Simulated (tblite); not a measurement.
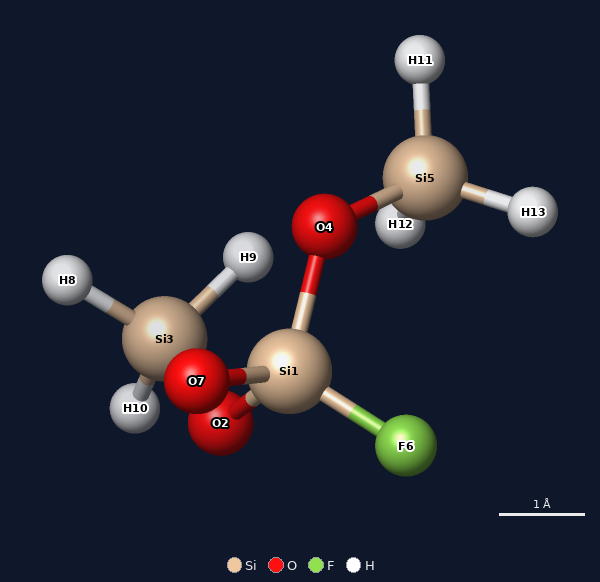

Figure 1. The structure as given in the input (ball-and-stick view, seen at a tilt; atoms are numbered from 1 in the order of the input). Bond lengths as drawn: F–Si 1.67 Å, H–Si 1.40 to 1.45 Å and O–Si 1.76 to 1.79 Å.

**Geometry relaxation of Si3H6O3F (part 1 of 2)**

System: Si3H6O3F, multiplicity 2, SMILES [O][Si](F)(O[SiH3])O[SiH3].
Method: GFN2-xTB geometry optimisation, gas phase (tblite 0.8.0).

Log
```
step      E/eV     max force
  0    -689.13184    5.172
  1    -690.25449    4.294
  2    -690.67671    9.937
  3    -691.10668    2.324
  4    -691.23818    1.126
  5    -691.35175    1.562
  6    -691.38815    0.998
  7    -691.48218    0.806
  8    -691.51622    0.840
  9    -691.54855    0.704
 10    -691.56749    0.348
 11    -691.58565    0.682
 12    -691.60088    0.672
 13    -691.61256    0.321
 14    -691.61832    0.216
 15    -691.62238    0.239
 16    -691.62688    0.335
 17    -691.63125    0.270
 18    -691.63518    0.214
 19    -691.63902    0.196
 20    -691.64418    0.322
 21    -691.65131    0.345
 22    -691.65868    0.285
 23    -691.66483    0.192
 24    -691.66944    0.179
 25    -691.67293    0.204
 26    -691.67753    0.243
 27    -691.68434    0.305
 28    -691.69195    0.283
 29    -691.69798    0.235
 30    -691.70174    0.154
 31    -691.70365    0.127
 32    -691.70542    0.205
 33    -691.70764    0.220
 34    -691.70997    0.146
 35    -691.71156    0.064
 36    -691.71235    0.061
 37    -691.71280    0.077
 38    -691.71319    0.055
 39    -691.71367    0.051
 40    -691.71432    0.067
 41    -691.71513    0.116
 42    -691.71595    0.113
 43    -691.71663    0.061
 44    -691.71710    0.053
 45    -691.71750    0.055
 46    -691.71786    0.066
 47    -691.71818    0.053
 48    -691.71846    0.063
 49    -691.71880    0.073
 50    -691.71920    0.097
 51    -691.71963    0.080
 52    -691.71996    0.068
 53    -691.72023    0.056
 54    -691.72052    0.064
 55    -691.72095    0.087
 56    -691.72145    0.073
 57    -691.72182    0.042
 58    -691.72203    0.032
 59    -691.72218    0.044
 60    -691.72238    0.042
 61    -691.72267    0.051
 62    -691.72305    0.055
 63    -691.72342    0.041
 64    -691.72367    0.044
 65    -691.72382    0.029
 66    -691.72398    0.035
 67    -691.72423    0.045
 68    -691.72457    0.071
 69    -691.72488    0.062
 70    -691.72507    0.034
 71    -691.72520    0.028
 72    -691.72534    0.036
 73    -691.72554    0.060
 74    -691.72578    0.066
 75    -691.72595    0.031
 76    -691.72603    0.026
 77    -691.72611    0.029
 78    -691.72628    0.040
 79    -691.72658    0.057
 80    -691.72690    0.050
 81    -691.72713    0.032
 82    -691.72726    0.033
 83    -691.72734    0.036
 84    -691.72745    0.038
 85    -691.72760    0.036
 86    -691.72778    0.033
 87    -691.72794    0.034
 88    -691.72806    0.021
 89    -691.72814    0.021
 90    -691.72819    0.026
 91    -691.72828    0.041
 92    -691.72838    0.035
 93    -691.72849    0.027
 94    -691.72857    0.016
 95    -691.72861    0.022
 96    -691.72864    0.023
 97    -691.72866    0.017
 98    -691.72867    0.011
 99    -691.72868    0.007
```

Trajectory as extended XYZ (Å, eV, eV/Å), 26 frames, from step=0 to step=99
```
13
Properties=species:S:1:pos:R:3:forces:R:3 step=0 energy=-689.13184
Si   -0.4354   -1.0055   -0.5373    1.1280  -1.4560  -2.8570
O    -0.4271   -2.3321    0.6270    2.2760   1.6940  -0.0330
Si    0.9544   -2.8061    1.6233   -2.1610   0.6620  -1.8730
O     0.9956    0.0307   -0.2590   -2.1680  -0.0680   2.2560
Si    1.2368    1.0389    1.1645   -0.5660  -2.3520  -2.5880
F    -1.8290   -0.1036   -0.3610    1.8220  -1.1020   0.0980
O    -0.3384   -1.6693   -2.1900   -0.2430   1.8490   4.8240
H     1.9648   -3.4017    0.8061    0.4260  -0.1910  -0.5420
H     1.5071   -1.6297    2.2638    0.0950   0.2960   0.2320
H     0.5317   -3.7378    2.6159   -0.6220  -0.3910   0.4120
H     2.5415    1.5541    1.1635    1.3340   0.2460  -0.3090
H     1.0800    0.2247    2.3531   -0.1260  -0.2690   0.4260
H     0.3001    2.0730    1.1805   -1.1940   1.0820  -0.0450
13
Properties=species:S:1:pos:R:3:forces:R:3 step=4 energy=-691.23818
Si   -0.4010   -1.0372   -0.6010    0.4640  -0.4960  -0.8620
O    -0.3149   -2.2423    0.6281    0.2940   0.8550  -0.1740
Si    0.8664   -2.7970    1.5416    0.2750  -0.3040   0.0070
O     0.8891    0.0134   -0.1605   -0.7020  -0.3590   0.3210
Si    1.2133    0.9841    1.0600   -0.0960   0.4280   0.1060
F    -1.7275   -0.1633   -0.3456    0.3720  -0.1880   0.4780
O    -0.3373   -1.6159   -2.0367    0.2010   0.2900   1.0690
H     1.9749   -3.4003    0.7866   -0.0630   0.1530  -0.0980
H     1.5044   -1.6171    2.2723   -0.2120  -0.0170  -0.0300
H     0.4987   -3.7376    2.6184   -0.4030   0.2730  -0.2560
H     2.5760    1.5446    1.1420   -0.0870  -0.4010  -0.3560
H     1.0770    0.2083    2.3662    0.0720  -0.1280  -0.1760
H     0.2630    2.0962    1.1791   -0.1140  -0.1070  -0.0280
13
Properties=species:S:1:pos:R:3:forces:R:3 step=8 energy=-691.51622
Si   -0.3582   -1.0522   -0.6142   -0.1430  -0.1410  -0.7340
O    -0.2294   -2.1309    0.6539   -0.2020  -0.2190   0.0210
Si    0.8958   -2.8142    1.5252    0.1680   0.0700   0.1160
O     0.8122    0.0069   -0.0697    0.2270   0.0780  -0.3900
Si    1.1802    1.0283    1.0724   -0.0050   0.0410   0.2400
F    -1.6678   -0.2006   -0.2358   -0.0280  -0.1450   0.1460
O    -0.2741   -1.6464   -2.0313    0.1690   0.2710   0.7770
H     1.9819   -3.3817    0.7485    0.1600  -0.0690  -0.1390
H     1.4580   -1.6176    2.2707    0.0120   0.1040   0.1470
H     0.3940   -3.6942    2.5735   -0.3090  -0.0120  -0.0710
H     2.5752    1.4611    1.0544    0.0770  -0.1130  -0.2420
H     1.0971    0.1765    2.3283    0.0910  -0.1160   0.0620
H     0.2173    2.1008    1.1744   -0.2170   0.2510   0.0670
13
Properties=species:S:1:pos:R:3:forces:R:3 step=12 energy=-691.60088
Si   -0.3533   -1.0446   -0.6201    0.1760   0.1270   0.6360
O    -0.2188   -2.1295    0.6691    0.0460  -0.0080  -0.1100
Si    0.9244   -2.8090    1.5239   -0.1130  -0.0190  -0.0890
O     0.8275    0.0384   -0.0882   -0.0810   0.0780  -0.0540
Si    1.1530    1.0466    1.0906   -0.0340  -0.0170  -0.2340
F    -1.6617   -0.2385   -0.1602   -0.0970  -0.0440   0.0120
O    -0.2080   -1.6552   -2.0007    0.0960  -0.0980  -0.2910
H     2.0084   -3.3813    0.7164   -0.0640   0.0800   0.1590
H     1.4421   -1.5956    2.3025    0.0290  -0.0010   0.0770
H     0.2940   -3.6720    2.5324   -0.0140   0.0640  -0.1490
H     2.5773    1.4022    0.9707   -0.1610  -0.0080  -0.0540
H     1.1257    0.1385    2.3250    0.0600  -0.0060  -0.0070
H     0.1713    2.1358    1.1892    0.1580  -0.1480   0.1050
13
Properties=species:S:1:pos:R:3:forces:R:3 step=16 energy=-691.62688
Si   -0.3379   -1.0401   -0.5893   -0.1050  -0.0620  -0.3120
O    -0.2175   -2.1383    0.6590   -0.0310   0.0090   0.0200
Si    0.9217   -2.8048    1.5214    0.0280   0.0710   0.1070
O     0.8234    0.0609   -0.1154   -0.0500   0.0090  -0.0450
Si    1.1464    1.0469    1.0752    0.0580  -0.0700   0.0990
F    -1.6719   -0.2629   -0.1390    0.0140  -0.0610  -0.0140
O    -0.1753   -1.6480   -1.9823    0.0040   0.0970   0.1490
H     2.0109   -3.3695    0.7328    0.0600   0.0260   0.0630
H     1.4424   -1.5934    2.3239   -0.0140  -0.0870  -0.0130
H     0.2580   -3.6604    2.4974   -0.0610  -0.0690   0.0050
H     2.5577    1.3883    0.9338    0.0770   0.0780  -0.0610
H     1.1452    0.1300    2.3185    0.0330   0.0580  -0.0960
H     0.1790    2.1274    1.2143   -0.0120   0.0000   0.0970
13
Properties=species:S:1:pos:R:3:forces:R:3 step=20 energy=-691.64418
Si   -0.3456   -1.0396   -0.5958    0.0210   0.0450   0.1740
O    -0.2146   -2.1368    0.6559    0.0540   0.0570  -0.0170
Si    0.9174   -2.7894    1.5411   -0.1000  -0.1530  -0.0810
O     0.7987    0.0862   -0.1394   -0.0400   0.0090   0.0760
Si    1.1566    1.0349    1.0734    0.0340   0.1460  -0.1630
F    -1.6859   -0.2978   -0.1229   -0.1160   0.0200  -0.0470
O    -0.1424   -1.6373   -1.9804   -0.0170  -0.1170  -0.3000
H     2.0275   -3.3467    0.7725    0.0440   0.0230   0.0580
H     1.4393   -1.6143    2.3425    0.0410   0.0850   0.1030
H     0.2104   -3.6681    2.4647   -0.0190  -0.0610   0.0400
H     2.5578    1.3989    0.8823    0.0560   0.0570  -0.0460
H     1.1736    0.1352    2.2885    0.0420  -0.1030   0.1300
H     0.1893    2.1105    1.2682   -0.0010  -0.0080   0.0740
13
Properties=species:S:1:pos:R:3:forces:R:3 step=24 energy=-691.66944
Si   -0.3625   -1.0429   -0.6199    0.0140   0.0130  -0.0970
O    -0.2009   -2.1199    0.6442    0.0600  -0.0570  -0.0010
Si    0.8857   -2.8009    1.5597    0.0550  -0.0090   0.0400
O     0.7467    0.1164   -0.1540    0.0340   0.0590   0.0520
Si    1.1895    1.0453    1.0418   -0.0130   0.0560   0.1050
F    -1.7278   -0.3434   -0.1358    0.0290  -0.0410  -0.1380
O    -0.1212   -1.6274   -2.0104   -0.1140   0.0410   0.1320
H     2.0625   -3.3096    0.8515   -0.0300  -0.0200   0.0220
H     1.4437   -1.6318    2.3868   -0.1180   0.0310   0.0070
H     0.1541   -3.7064    2.4406    0.0240   0.0110  -0.0200
H     2.5796    1.4464    0.8092   -0.1030  -0.0230  -0.0520
H     1.2240    0.1267    2.2714    0.1160  -0.0680  -0.0470
H     0.2086    2.0832    1.3653    0.0470   0.0080  -0.0050
13
Properties=species:S:1:pos:R:3:forces:R:3 step=28 energy=-691.69195
Si   -0.3604   -1.0327   -0.6369    0.0630   0.0370   0.2380
O    -0.1535   -2.1124    0.6262    0.0030   0.0730  -0.0860
Si    0.8701   -2.8123    1.5938   -0.0100   0.1430  -0.0130
O     0.6894    0.1798   -0.1519   -0.1000  -0.0950  -0.0240
Si    1.2121    1.0696    1.0408   -0.0660  -0.2700   0.0530
F    -1.7699   -0.4173   -0.1825   -0.0300   0.0620  -0.0190
O    -0.1174   -1.6150   -2.0214    0.0400  -0.0530  -0.1590
H     2.0962   -3.2729    0.9504    0.0630  -0.1080  -0.0250
H     1.3948   -1.6369    2.4481   -0.1280   0.0410  -0.0070
H     0.0772   -3.7375    2.3893    0.0500  -0.0320   0.0620
H     2.5616    1.4805    0.6828    0.0630   0.0670  -0.0030
H     1.3388    0.0833    2.2262    0.1040  -0.0130  -0.0620
H     0.2431    2.0596    1.4856   -0.0530   0.1460   0.0450
13
Properties=species:S:1:pos:R:3:forces:R:3 step=32 energy=-691.70542
Si   -0.3579   -1.0306   -0.6378   -0.1000  -0.0470  -0.1720
O    -0.1378   -2.1090    0.6131   -0.0300  -0.0350   0.0290
Si    0.8704   -2.8061    1.6002    0.0190  -0.0390  -0.0270
O     0.6706    0.1819   -0.1409    0.0000   0.0080  -0.0080
Si    1.2118    1.0567    1.0557   -0.0170   0.0790  -0.0410
F    -1.7821   -0.4182   -0.2210    0.0210   0.0160   0.0500
O    -0.1346   -1.6134   -2.0316    0.0720   0.0450   0.0840
H     2.1040   -3.2860    0.9718   -0.0240  -0.0280   0.0230
H     1.3525   -1.6257    2.4583   -0.0550   0.0290   0.0130
H     0.0894   -3.7496    2.3956    0.0540   0.0470  -0.0030
H     2.5517    1.5008    0.6659   -0.0560  -0.0030   0.0320
H     1.3888    0.0640    2.2107    0.0530  -0.0200   0.0170
H     0.2552    2.0711    1.5105    0.0640  -0.0540   0.0040
13
Properties=species:S:1:pos:R:3:forces:R:3 step=36 energy=-691.71235
Si   -0.3739   -1.0348   -0.6527    0.0380   0.0280   0.0390
O    -0.1357   -2.1090    0.6061   -0.0290  -0.0200  -0.0110
Si    0.8689   -2.8039    1.5974   -0.0270   0.0160  -0.0050
O     0.6454    0.1897   -0.1438   -0.0070   0.0140   0.0370
Si    1.2098    1.0549    1.0466    0.0100  -0.0110   0.0010
F    -1.7940   -0.4240   -0.2205    0.0150  -0.0290   0.0060
O    -0.1089   -1.6073   -2.0394    0.0110  -0.0030  -0.0150
H     2.1115   -3.2952    1.0013   -0.0060   0.0100  -0.0050
H     1.3128   -1.6140    2.4755   -0.0110   0.0240  -0.0420
H     0.0919   -3.7490    2.3907    0.0090   0.0100   0.0290
H     2.5366    1.5166    0.6453    0.0110   0.0020  -0.0050
H     1.4416    0.0474    2.1969   -0.0140  -0.0010  -0.0440
H     0.2761    2.0644    1.5470   -0.0010  -0.0410   0.0150
13
Properties=species:S:1:pos:R:3:forces:R:3 step=40 energy=-691.71432
Si   -0.3707   -1.0320   -0.6549   -0.0240  -0.0370  -0.0500
O    -0.1359   -2.1122    0.5977   -0.0050  -0.0200  -0.0040
Si    0.8589   -2.8003    1.6021    0.0110  -0.0190   0.0040
O     0.6233    0.2050   -0.1399    0.0180  -0.0050  -0.0170
Si    1.2191    1.0549    1.0440    0.0190   0.0230   0.0160
F    -1.8012   -0.4465   -0.2238   -0.0080  -0.0060  -0.0060
O    -0.0942   -1.5999   -2.0427    0.0110   0.0300   0.0400
H     2.1159   -3.2857    1.0289   -0.0200   0.0120  -0.0150
H     1.2930   -1.6086    2.4781    0.0010   0.0350  -0.0290
H     0.0814   -3.7511    2.3866   -0.0030   0.0060   0.0330
H     2.5321    1.5297    0.6174    0.0240   0.0090  -0.0100
H     1.4707    0.0386    2.1717    0.0000  -0.0380   0.0170
H     0.2897    2.0438    1.5852   -0.0250   0.0100   0.0210
13
Properties=species:S:1:pos:R:3:forces:R:3 step=44 energy=-691.71710
Si   -0.3703   -1.0355   -0.6563   -0.0090  -0.0110   0.0160
O    -0.1584   -2.1303    0.5940    0.0330   0.0060   0.0080
Si    0.8540   -2.8018    1.5913   -0.0020   0.0160   0.0380
O     0.6341    0.1952   -0.1311    0.0060  -0.0250   0.0010
Si    1.2231    1.0582    1.0466   -0.0240  -0.0170  -0.0180
F    -1.7955   -0.4414   -0.2186   -0.0040   0.0050  -0.0160
O    -0.0829   -1.5950   -2.0424    0.0090   0.0100  -0.0150
H     2.1031   -3.2926    1.0076   -0.0140   0.0260  -0.0030
H     1.2846   -1.5765    2.4456    0.0160  -0.0170  -0.0480
H     0.1065   -3.7385    2.4235   -0.0090   0.0340  -0.0020
H     2.5434    1.5322    0.6360   -0.0220  -0.0040   0.0030
H     1.4608    0.0235    2.1721    0.0050  -0.0250   0.0150
H     0.2795    2.0385    1.5822    0.0150   0.0030   0.0210
13
Properties=species:S:1:pos:R:3:forces:R:3 step=48 energy=-691.71846
Si   -0.3712   -1.0402   -0.6570    0.0020   0.0060  -0.0290
O    -0.1578   -2.1351    0.5913   -0.0180   0.0050  -0.0020
Si    0.8503   -2.7984    1.5972    0.0010  -0.0100  -0.0290
O     0.6309    0.1918   -0.1281   -0.0010  -0.0050   0.0060
Si    1.2233    1.0561    1.0450   -0.0100  -0.0140   0.0230
F    -1.7982   -0.4478   -0.2222    0.0020  -0.0030  -0.0120
O    -0.0721   -1.5874   -2.0451   -0.0070  -0.0040  -0.0080
H     2.0975   -3.2841    1.0097    0.0200  -0.0070  -0.0050
H     1.2812   -1.5667    2.4266    0.0440   0.0360   0.0270
H     0.1046   -3.7285    2.4343   -0.0260   0.0090   0.0220
H     2.5403    1.5363    0.6307   -0.0290  -0.0090   0.0060
H     1.4692    0.0094    2.1667    0.0010   0.0080  -0.0070
H     0.2840    2.0304    1.6011    0.0200  -0.0110   0.0070
```

The GFN2-xTB geometry optimisation behind this (13 atoms in its input) took 4.5 s of wall time on one thread of Intel Xeon 6975P-C. The host was shared, so the time is rough.
